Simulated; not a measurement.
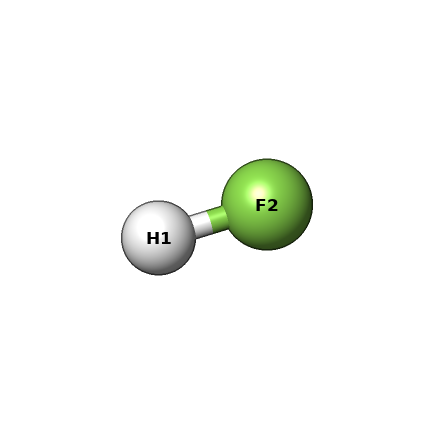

Computed geometry: PBE0-D4/def2-TZVP optimisation.

Which atoms are bonded, and how long are the bonds?

```tsv
bond	length (Å)
H1–F2	0.920
```

Time and hardware: the PBE0-D4/def2-TZVP relaxation behind this (2 atoms in its input) took 0.6 s (wall time) on 4 threads of AMD EPYC 7R13. The host was shared with other jobs. The program was a development build.
